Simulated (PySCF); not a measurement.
# C₂H₃F₂GeN: core binding energies at several levels of theory

Aim: compute the core binding energies of C₂H₃F₂GeN (`C#[C][Ge]([NH2])([F])[F]`) at several levels, and see how far they spread and what each costs.

Computed with PySCF 2.14.0, with density-fitted response routines of our own, on a single molecule in the gas phase. Atoms are numbered from 0 throughout.

## 1. The molecule as given

9 atoms, charge 0, multiplicity 1; geometry from: GFN2-xTB. The atoms were then displaced at random by about 0.01 Å, so the start is not that level's minimum.

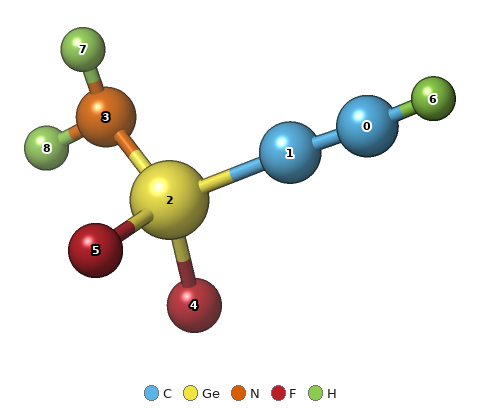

The starting geometry (carbon blue, germanium yellow, nitrogen orange, fluorine red, hydrogen green), atoms numbered.

## 2. Geometry optimisation at PBE0-D3(BJ)/def2-SVP

The job: settings as JSON, then the geometry in Å.

```
{"job": {"xc": "PBE0", "basis": "def2-SVP", "d3": "d3bj", "grid": 1, "shake": 0.01, "kind": "geom"}, "charge": 0, "multiplicity": 1}
C      2.306760     1.221140     0.118700
C      1.298240     0.553640     0.169110
Ge    -0.250590    -0.547900     0.303060
N     -1.584530    -0.169620    -0.755060
F      0.166530    -2.192070    -0.028070
F     -0.675100    -0.631840     1.997280
H      3.154870     1.852160     0.056460
H     -2.003600     0.758150    -0.716470
H     -2.354770    -0.860810    -0.751510
```

Command:

```console
OMP_NUM_THREADS=1 python probes_run.py task.json out
```

One launch serves the whole session: the jobs run in the order shown.

Log:

```text
step   0  E = -2408.35980675  max force = 0.036647
step   1  E = -2408.36187723  max force = 0.017856
step   2  E = -2408.36259628  max force = 0.003129
step   3  E = -2408.36270409  max force = 0.001213
step   4  E = -2408.36275746  max force = 0.001131
step   5  E = -2408.36278514  max force = 0.000947
step   6  E = -2408.36280776  max force = 0.000596
step   7  E = -2408.36282297  max force = 0.000764
step   8  E = -2408.36283413  max force = 0.000771
step   9  E = -2408.36284373  max force = 0.000699
step  10  E = -2408.36285522  max force = 0.000491
step  11  E = -2408.36286788  max force = 0.000489
step  12  E = -2408.36287727  max force = 0.000380
optimisation converged
```

Run time: 2.1 min. Hardware: 1 thread of Arm Neoverse N1, shared host; peak memory 0.48 GiB.

Relaxation path:

```tsv
step	energy from step 0 (eV)	largest force component (eV/Å)
0	0.0000	1.8845
1	-0.0563	0.9182
2	-0.0759	0.1609
3	-0.0788	0.0624
4	-0.0803	0.0582
5	-0.0810	0.0487
6	-0.0817	0.0306
7	-0.0821	0.0393
8	-0.0824	0.0396
9	-0.0826	0.0359
10	-0.0830	0.0252
11	-0.0833	0.0251
12	-0.0836	0.0195
```

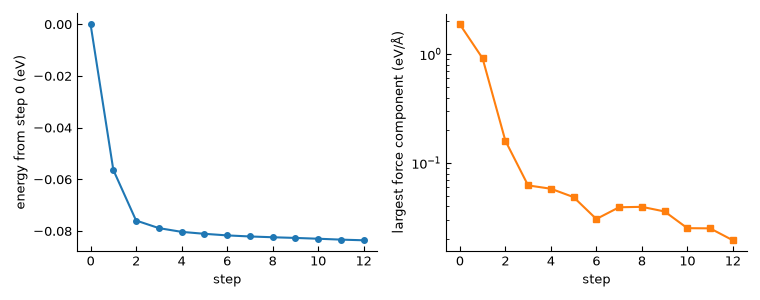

Energy and largest force along the relaxation.

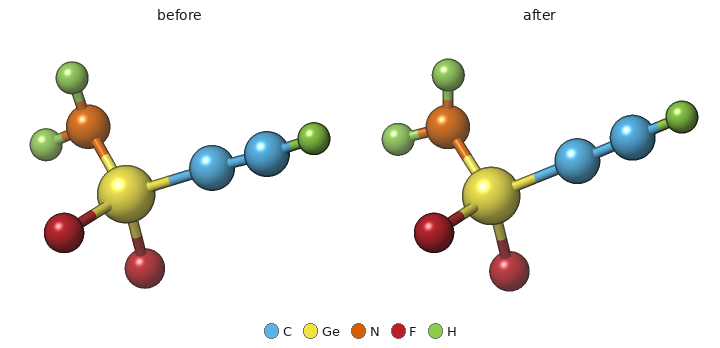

Before and after, at one scale.

Distances of close pairs at the start and the end, largest changes first:

```tsv
bond	before (Å)	after (Å)	change (Å)
Ge2–N3	1.744	1.786	+0.042
C1–Ge2	1.905	1.877	-0.029
N3–H8	1.035	1.015	-0.020
Ge2–F5	1.749	1.730	-0.018
C0–H6	1.059	1.076	+0.017
Ge2–F4	1.728	1.722	-0.006
N3–H7	1.019	1.015	-0.004
C0–C1	1.210	1.214	+0.004
```

The final coordinates are the input of the step that follows.

```tsv
at the end point	value
point group (found at 0.08 Å tolerance)	C1
rotational constants (GHz, main isotopes)	3.443, 1.947, 1.877
dipole moment (D)	3.48
```

## 3. X-ray photoelectron lines: SCAN, X2C

The job: settings as JSON, then the geometry in Å.

```
{"job": {"kind": "xps"}, "charge": 0, "multiplicity": 1}
C      2.182490     1.265054    -0.151317
C      1.254808     0.512548     0.066773
Ge    -0.196919    -0.629613     0.398609
N     -1.616976    -0.222757    -0.604905
F      0.229433    -2.272323     0.105824
F     -0.527777    -0.635858     2.096879
H      3.006506     1.930034    -0.344824
H     -1.795393     0.766252    -0.746625
H     -2.478010    -0.730020    -0.427750
```

With the program's defaults for keys left out, this is: delta-SCF UKS SCAN, pcX-2 on the ionised atom, pcseg-1 elsewhere, spin-free X2C.

Log:

```text
ground state, core basis on atom 0 (C), 143 functions
  cycle   1  E = -2426.35225443  |g| = 8.79e-01
  cycle   2  E = -2426.08128130  |g| = 1.53e+00
  cycle   3  E = -2426.49414491  |g| = 1.94e-01
  cycle   4  E = -2426.50155913  |g| = 6.09e-02
  cycle   5  E = -2426.50189898  |g| = 4.55e-02
  cycle   6  E = -2426.50240833  |g| = 1.25e-02
  cycle   7  E = -2426.50244878  |g| = 3.45e-03
  cycle   8  E = -2426.50245119  |g| = 7.13e-04
  cycle   9  E = -2426.50245193  |g| = 4.90e-04
  E(ground) = -2426.63018238 Eh
hole in C 1s of atom 0
  cycle   1  E = -2415.21678934  |g| = 1.50e+00
  cycle   2  E = -2411.11705977  |g| = 2.75e+00
  cycle   3  E = -2415.18853521  |g| = 1.11e+00
  cycle   4  E = -2415.51292160  |g| = 7.60e-01
  cycle   5  E = -2415.72449762  |g| = 3.75e-01
  cycle   6  E = -2415.78585260  |g| = 8.84e-02
  cycle   7  E = -2415.78987513  |g| = 3.88e-02
  cycle   8  E = -2415.79072934  |g| = 2.56e-02
  cycle   9  E = -2415.79123058  |g| = 1.22e-02
  cycle  10  E = -2415.79147735  |g| = 7.77e-03
  cycle  11  E = -2415.79162777  |g| = 7.34e-03
  cycle  12  E = -2415.79168043  |g| = 3.38e-03
  cycle  13  E = -2415.79168883  |g| = 1.07e-03
  cycle  14  E = -2415.79169079  |g| = 1.78e-04
  E(ion) = -2415.91884475 Eh   <S^2> = 0.8729   hole on atom = 1.000   binding energy = 291.470 eV
ground state, core basis on atom 1 (C), 143 functions
  cycle   1  E = -2426.50438933  |g| = 6.47e-02
  cycle   2  E = -2426.50242035  |g| = 9.18e-02
  cycle   3  E = -2426.50395135  |g| = 5.16e-02
  cycle   4  E = -2426.50465642  |g| = 7.64e-03
  cycle   5  E = -2426.50466668  |g| = 1.41e-03
  cycle   6  E = -2426.50466864  |g| = 3.17e-04
  E(ground) = -2426.63234200 Eh
hole in C 1s of atom 1
  cycle   1  E = -2415.22914095  |g| = 1.51e+00
  cycle   2  E = -2412.65529743  |g| = 2.30e+00
  cycle   3  E = -2415.36993568  |g| = 9.17e-01
  cycle   4  E = -2415.70998706  |g| = 4.55e-01
  cycle   5  E = -2415.75682024  |g| = 3.04e-01
  cycle   6  E = -2415.79928505  |g| = 8.37e-02
  cycle   7  E = -2415.80314332  |g| = 1.90e-02
  cycle   8  E = -2415.80364688  |g| = 1.32e-02
  cycle   9  E = -2415.80389202  |g| = 1.13e-02
  cycle  10  E = -2415.80408501  |g| = 6.06e-03
  cycle  11  E = -2415.80415149  |g| = 3.08e-03
  cycle  12  E = -2415.80416272  |g| = 3.15e-03
  cycle  13  E = -2415.80416489  |g| = 8.40e-04
  cycle  14  E = -2415.80416533  |g| = 1.35e-04
  E(ion) = -2415.93110859 Eh   <S^2> = 0.8630   hole on atom = 1.000   binding energy = 291.195 eV
ground state, core basis on atom 3 (N), 143 functions
  cycle   1  E = -2426.51469282  |g| = 7.43e-02
  cycle   2  E = -2426.51444097  |g| = 3.74e-02
  cycle   3  E = -2426.51344629  |g| = 7.07e-02
  cycle   4  E = -2426.51478025  |g| = 9.68e-03
  cycle   5  E = -2426.51480374  |g| = 2.28e-03
  cycle   6  E = -2426.51480429  |g| = 5.00e-04
  E(ground) = -2426.64023399 Eh
hole in N 1s of atom 3
  cycle   1  E = -2410.90522892  |g| = 1.86e+00
  cycle   2  E = -2410.14504001  |g| = 2.11e+00
  cycle   3  E = -2411.48078507  |g| = 5.48e-01
  cycle   4  E = -2411.45064697  |g| = 5.60e-01
  cycle   5  E = -2411.59560386  |g| = 1.51e-01
  cycle   6  E = -2411.60637356  |g| = 6.37e-02
  cycle   7  E = -2411.60792125  |g| = 2.08e-02
  cycle   8  E = -2411.60813688  |g| = 4.24e-03
  cycle   9  E = -2411.60814670  |g| = 1.95e-03
  cycle  10  E = -2411.60814713  |g| = 1.67e-03
  cycle  11  E = -2411.60814981  |g| = 3.19e-04
  E(ion) = -2411.73315635 Eh   <S^2> = 0.7650   hole on atom = 1.000   binding energy = 405.642 eV
ground state, core basis on atom 4 (F), 143 functions
  cycle   1  E = -2426.54327910  |g| = 1.23e-01
  cycle   2  E = -2426.54228464  |g| = 9.78e-02
  cycle   3  E = -2426.54268256  |g| = 8.00e-02
  cycle   4  E = -2426.54359488  |g| = 1.80e-02
  cycle   5  E = -2426.54367072  |g| = 4.91e-03
  cycle   6  E = -2426.54367531  |g| = 7.89e-04
  cycle   7  E = -2426.54367872  |g| = 2.57e-04
  E(ground) = -2426.67276688 Eh
hole in F 1s of atom 4
  cycle   1  E = -2400.20646392  |g| = 2.59e+00
  cycle   2  E = -2400.02171780  |g| = 2.19e+00
  cycle   3  E = -2400.94492395  |g| = 5.84e-01
  cycle   4  E = -2400.85545434  |g| = 6.67e-01
  cycle   5  E = -2401.10194110  |g| = 1.37e-01
  cycle   6  E = -2401.11145293  |g| = 4.92e-02
  cycle   7  E = -2401.11236030  |g| = 1.99e-02
  cycle   8  E = -2401.11252588  |g| = 5.83e-03
  cycle   9  E = -2401.11253776  |g| = 2.87e-03
  cycle  10  E = -2401.11254109  |g| = 8.41e-04
  cycle  11  E = -2401.11254319  |g| = 2.22e-04
  E(ion) = -2401.24939106 Eh   <S^2> = 0.7570   hole on atom = 1.000   binding energy = 691.805 eV
```

Run time: 39 s. Hardware: 1 thread of Arm Neoverse N1, shared host; peak memory 0.52 GiB.

The holes in one table. −ε is the ground-state orbital energy:

```tsv
hole	stands for	environment	ΔSCF (eV)	−ε (eV)	⟨S²⟩
C1s on C0	C0	terminal alkyne carbon	291.47 (doubtful)	274.7	0.873
C1s on C1	C1	alkyne carbon	291.20 (doubtful)	274.4	0.863
N1s on N3	N3	nitrogen bonded to Ge, 2 H	405.64	386.6	0.765
F1s on F4	F4, F5	fluorine bonded to Ge	691.81	666.2	0.757
```

Each hole run stands for the others of its class of like atoms.

Doubtful: the ion did not converge, its hole moved, or its ⟨S²⟩ is well above 0.75.

## 4. Core-electron binding energies: B3LYP, X2C

Settings changed since step 3:

```diff
@@ -1,2 +1,2 @@
-{"job": {"kind": "xps"}, "charge": 0, "multiplicity": 1}
+{"job": {"kind": "xps", "xc": "B3LYP"}, "charge": 0, "multiplicity": 1}
 C      2.182490     1.265054    -0.151317
```

Method: delta-SCF UKS B3LYP, pcX-2 on the ionised atom, pcseg-1 elsewhere, spin-free X2C.

Log:

```text
ground state, core basis on atom 0 (C), 143 functions
  cycle   1  E = -2426.55225411  |g| = 8.53e-01
  cycle   2  E = -2426.36234985  |g| = 1.38e+00
  cycle   3  E = -2426.68927636  |g| = 1.48e-01
  cycle   4  E = -2426.69314228  |g| = 6.89e-02
  cycle   5  E = -2426.69401987  |g| = 3.31e-02
  cycle   6  E = -2426.69428766  |g| = 6.57e-03
  cycle   7  E = -2426.69429873  |g| = 2.09e-03
  cycle   8  E = -2426.69429986  |g| = 1.65e-04
  E(ground) = -2426.69761871 Eh
hole in C 1s of atom 0
  cycle   1  E = -2415.41223727  |g| = 1.51e+00
  cycle   2  E = -2413.12106427  |g| = 2.22e+00
  cycle   3  E = -2415.61019540  |g| = 8.58e-01
  cycle   4  E = -2415.91655778  |g| = 3.54e-01
  cycle   5  E = -2415.94991990  |g| = 2.39e-01
  cycle   6  E = -2415.97370018  |g| = 6.03e-02
  cycle   7  E = -2415.97547205  |g| = 2.34e-02
  cycle   8  E = -2415.97572543  |g| = 8.70e-03
  cycle   9  E = -2415.97579257  |g| = 3.82e-03
  cycle  10  E = -2415.97582799  |g| = 2.20e-03
  cycle  11  E = -2415.97584545  |g| = 9.64e-04
  cycle  12  E = -2415.97584599  |g| = 9.42e-04
  cycle  13  E = -2415.97584734  |g| = 7.75e-05
  E(ion) = -2415.97917210 Eh   <S^2> = 0.7900   hole on atom = 1.000   binding energy = 291.664 eV
ground state, core basis on atom 1 (C), 143 functions
  cycle   1  E = -2426.69610881  |g| = 4.62e-02
  cycle   2  E = -2426.69552376  |g| = 5.34e-02
  cycle   3  E = -2426.69598008  |g| = 3.21e-02
  cycle   4  E = -2426.69623714  |g| = 3.50e-03
  cycle   5  E = -2426.69624105  |g| = 5.44e-04
  cycle   6  E = -2426.69624125  |g| = 1.19e-04
  E(ground) = -2426.69954716 Eh
hole in C 1s of atom 1
  cycle   1  E = -2415.42581748  |g| = 1.52e+00
  cycle   2  E = -2413.60018084  |g| = 2.26e+00
  cycle   3  E = -2415.76052437  |g| = 6.89e-01
  cycle   4  E = -2415.92991701  |g| = 3.72e-01
  cycle   5  E = -2415.97872424  |g| = 1.54e-01
  cycle   6  E = -2415.98813082  |g| = 5.27e-02
  cycle   7  E = -2415.98944500  |g| = 8.46e-03
  cycle   8  E = -2415.98954350  |g| = 5.30e-03
  cycle   9  E = -2415.98959005  |g| = 4.19e-03
  cycle  10  E = -2415.98962395  |g| = 1.86e-03
  cycle  11  E = -2415.98963272  |g| = 5.88e-04
  cycle  12  E = -2415.98963387  |g| = 4.64e-04
  E(ion) = -2415.99294271 Eh   <S^2> = 0.7867   hole on atom = 1.000   binding energy = 291.342 eV
ground state, core basis on atom 3 (N), 143 functions
  cycle   1  E = -2426.70575460  |g| = 5.60e-02
  cycle   2  E = -2426.70542970  |g| = 4.43e-02
  cycle   3  E = -2426.70548305  |g| = 4.07e-02
  cycle   4  E = -2426.70587488  |g| = 9.96e-03
  cycle   5  E = -2426.70589907  |g| = 1.57e-03
  cycle   6  E = -2426.70589723  |g| = 2.85e-04
  E(ground) = -2426.70945900 Eh
hole in N 1s of atom 3
  cycle   1  E = -2411.10703140  |g| = 1.87e+00
  cycle   2  E = -2410.59903689  |g| = 2.01e+00
  cycle   3  E = -2411.74680978  |g| = 3.79e-01
  cycle   4  E = -2411.74672765  |g| = 3.50e-01
  cycle   5  E = -2411.79805576  |g| = 7.33e-02
  cycle   6  E = -2411.80039525  |g| = 3.11e-02
  cycle   7  E = -2411.80078396  |g| = 6.71e-03
  cycle   8  E = -2411.80080584  |g| = 1.70e-03
  cycle   9  E = -2411.80080930  |g| = 6.58e-04
  cycle  10  E = -2411.80081042  |g| = 6.00e-04
  cycle  11  E = -2411.80080835  |g| = 7.92e-05
  E(ion) = -2411.80439032 Eh   <S^2> = 0.7589   hole on atom = 1.000   binding energy = 405.588 eV
ground state, core basis on atom 4 (F), 143 functions
  cycle   1  E = -2426.74251525  |g| = 8.74e-02
  cycle   2  E = -2426.74206734  |g| = 6.88e-02
  cycle   3  E = -2426.74249423  |g| = 4.42e-02
  cycle   4  E = -2426.74279611  |g| = 7.17e-03
  cycle   5  E = -2426.74280170  |g| = 3.23e-03
  cycle   6  E = -2426.74280429  |g| = 3.19e-04
  E(ground) = -2426.74524496 Eh
hole in F 1s of atom 4
  cycle   1  E = -2400.41762979  |g| = 2.60e+00
  cycle   2  E = -2400.41714911  |g| = 2.13e+00
  cycle   3  E = -2401.26937728  |g| = 3.87e-01
  cycle   4  E = -2401.22349009  |g| = 4.58e-01
  cycle   5  E = -2401.32715828  |g| = 7.39e-02
  cycle   6  E = -2401.32981864  |g| = 2.03e-02
  cycle   7  E = -2401.32994468  |g| = 8.71e-03
  cycle   8  E = -2401.32998244  |g| = 1.26e-03
  cycle   9  E = -2401.32998261  |g| = 9.04e-04
  cycle  10  E = -2401.32998304  |g| = 1.56e-04
  E(ion) = -2401.33199917 Eh   <S^2> = 0.7547   hole on atom = 1.000   binding energy = 691.530 eV
```

Wall time 65 s (1 thread of Arm Neoverse N1, shared host); peak memory 0.54 GiB.

Binding energies by hole, beside the orbital energy of the ground state; the difference holds orbital relaxation and, for a density functional, its self-interaction error:

```tsv
hole	stands for	environment	ΔSCF (eV)	−ε (eV)	⟨S²⟩
C1s on C0	C0	terminal alkyne carbon	291.66	278.1	0.790
C1s on C1	C1	alkyne carbon	291.34	277.8	0.787
N1s on N3	N3	nitrogen bonded to Ge, 2 H	405.59	390.3	0.759
F1s on F4	F4, F5	fluorine bonded to Ge	691.53	671.6	0.755
```

Each hole run stands for the others of its class of like atoms.

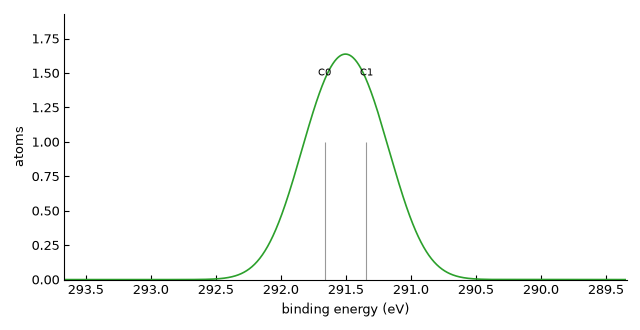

The C1s photoelectron lines, weighted by the number of atoms. Lines are broadened to a width of 0.60 eV (Gaussian).

## 5. Core holes by ΔSCF: PBE0, X2C

Settings changed since step 4:

```diff
@@ -1,2 +1,2 @@
-{"job": {"kind": "xps", "xc": "B3LYP"}, "charge": 0, "multiplicity": 1}
+{"job": {"kind": "xps", "xc": "PBE0"}, "charge": 0, "multiplicity": 1}
 C      2.182490     1.265054    -0.151317
```

Method: delta-SCF UKS PBE0, pcX-2 on the ionised atom, pcseg-1 elsewhere, spin-free X2C.

Log:

```text
ground state, core basis on atom 0 (C), 143 functions
  cycle   1  E = -2425.90483035  |g| = 7.86e-01
  cycle   2  E = -2425.78903086  |g| = 1.17e+00
  cycle   3  E = -2426.02187833  |g| = 1.23e-01
  cycle   4  E = -2426.02441199  |g| = 5.77e-02
  cycle   5  E = -2426.02505171  |g| = 2.57e-02
  cycle   6  E = -2426.02521276  |g| = 5.32e-03
  cycle   7  E = -2426.02521917  |g| = 1.79e-03
  cycle   8  E = -2426.02521867  |g| = 1.52e-04
  E(ground) = -2426.02772210 Eh
hole in C 1s of atom 0
  cycle   1  E = -2414.76179841  |g| = 1.51e+00
  cycle   2  E = -2412.71472511  |g| = 2.12e+00
  cycle   3  E = -2414.98603455  |g| = 8.25e-01
  cycle   4  E = -2415.28149860  |g| = 3.00e-01
  cycle   5  E = -2415.30789476  |g| = 2.00e-01
  cycle   6  E = -2415.32447636  |g| = 5.06e-02
  cycle   7  E = -2415.32579028  |g| = 1.98e-02
  cycle   8  E = -2415.32601657  |g| = 8.85e-03
  cycle   9  E = -2415.32612210  |g| = 4.78e-03
  cycle  10  E = -2415.32620326  |g| = 2.85e-03
  cycle  11  E = -2415.32623687  |g| = 9.32e-04
  cycle  12  E = -2415.32623779  |g| = 7.71e-04
  cycle  13  E = -2415.32623920  |g| = 9.80e-05
  E(ion) = -2415.32873862 Eh   <S^2> = 0.8130   hole on atom = 1.000   binding energy = 291.134 eV
ground state, core basis on atom 1 (C), 143 functions
  cycle   1  E = -2426.02771399  |g| = 6.25e-02
  cycle   2  E = -2426.02706375  |g| = 5.65e-02
  cycle   3  E = -2426.02735007  |g| = 4.55e-02
  cycle   4  E = -2426.02787113  |g| = 1.12e-03
  cycle   5  E = -2426.02787200  |g| = 2.72e-04
  E(ground) = -2426.03035598 Eh
hole in C 1s of atom 1
  cycle   1  E = -2414.77468124  |g| = 1.52e+00
  cycle   2  E = -2413.94004912  |g| = 1.89e+00
  cycle   3  E = -2415.15513644  |g| = 6.49e-01
  cycle   4  E = -2415.30781541  |g| = 2.46e-01
  cycle   5  E = -2415.33827328  |g| = 3.77e-02
  cycle   6  E = -2415.33906685  |g| = 1.95e-02
  cycle   7  E = -2415.33932186  |g| = 7.81e-03
  cycle   8  E = -2415.33948511  |g| = 4.82e-03
  cycle   9  E = -2415.33959309  |g| = 3.37e-03
  cycle  10  E = -2415.33960841  |g| = 1.35e-03
  cycle  11  E = -2415.33961023  |g| = 3.32e-04
  E(ion) = -2415.34208914 Eh   <S^2> = 0.8071   hole on atom = 1.000   binding energy = 290.843 eV
ground state, core basis on atom 3 (N), 143 functions
  cycle   1  E = -2426.03697097  |g| = 7.63e-02
  cycle   2  E = -2426.03664337  |g| = 4.71e-02
  cycle   3  E = -2426.03655014  |g| = 5.05e-02
  cycle   4  E = -2426.03716148  |g| = 1.04e-02
  cycle   5  E = -2426.03718991  |g| = 1.62e-03
  cycle   6  E = -2426.03719066  |g| = 2.50e-04
  E(ground) = -2426.03987296 Eh
hole in N 1s of atom 3
  cycle   1  E = -2410.45380571  |g| = 1.87e+00
  cycle   2  E = -2410.10459164  |g| = 1.88e+00
  cycle   3  E = -2411.10677450  |g| = 3.39e-01
  cycle   4  E = -2411.11409435  |g| = 2.84e-01
  cycle   5  E = -2411.14744826  |g| = 5.71e-02
  cycle   6  E = -2411.14883536  |g| = 2.49e-02
  cycle   7  E = -2411.14909429  |g| = 4.73e-03
  cycle   8  E = -2411.14910615  |g| = 1.67e-03
  cycle   9  E = -2411.14910874  |g| = 5.91e-04
  cycle  10  E = -2411.14910847  |g| = 5.26e-04
  cycle  11  E = -2411.14910984  |g| = 6.95e-05
  E(ion) = -2411.15180653 Eh   <S^2> = 0.7608   hole on atom = 1.000   binding energy = 405.125 eV
ground state, core basis on atom 4 (F), 143 functions
  cycle   1  E = -2426.07361313  |g| = 1.15e-01
  cycle   2  E = -2426.07317278  |g| = 6.93e-02
  cycle   3  E = -2426.07346788  |g| = 5.54e-02
  cycle   4  E = -2426.07397500  |g| = 6.96e-03
  cycle   5  E = -2426.07398507  |g| = 2.70e-03
  cycle   6  E = -2426.07398885  |g| = 4.27e-04
  E(ground) = -2426.07577559 Eh
hole in F 1s of atom 4
  cycle   1  E = -2399.76764909  |g| = 2.60e+00
  cycle   2  E = -2399.88123688  |g| = 2.01e+00
  cycle   3  E = -2400.64157318  |g| = 3.30e-01
  cycle   4  E = -2400.61470802  |g| = 3.74e-01
  cycle   5  E = -2400.68176490  |g| = 5.65e-02
  cycle   6  E = -2400.68330050  |g| = 1.55e-02
  cycle   7  E = -2400.68337812  |g| = 6.21e-03
  cycle   8  E = -2400.68339753  |g| = 1.06e-03
  cycle   9  E = -2400.68339747  |g| = 7.23e-04
  cycle  10  E = -2400.68339700  |g| = 1.45e-04
  E(ion) = -2400.68473889 Eh   <S^2> = 0.7553   hole on atom = 1.000   binding energy = 690.925 eV
```

Run time: 64 s. Hardware: 1 thread of Arm Neoverse N1, shared host; peak memory 0.54 GiB.

Binding energies by hole, beside the orbital energy of the ground state; the difference holds orbital relaxation and, for a density functional, its self-interaction error:

```tsv
hole	stands for	environment	ΔSCF (eV)	−ε (eV)	⟨S²⟩
C1s on C0	C0	terminal alkyne carbon	291.13	279.5	0.813
C1s on C1	C1	alkyne carbon	290.84	279.2	0.807
N1s on N3	N3	nitrogen bonded to Ge, 2 H	405.12	392.2	0.761
F1s on F4	F4, F5	fluorine bonded to Ge	690.93	674.0	0.755
```

Each hole run stands for the others of its class of like atoms.

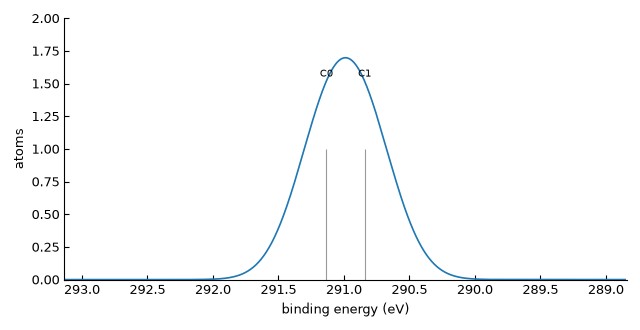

The C1s photoelectron lines, weighted by the number of atoms. Lines are broadened to a width of 0.60 eV (Gaussian).

(Part 1 of 3 ends here.)
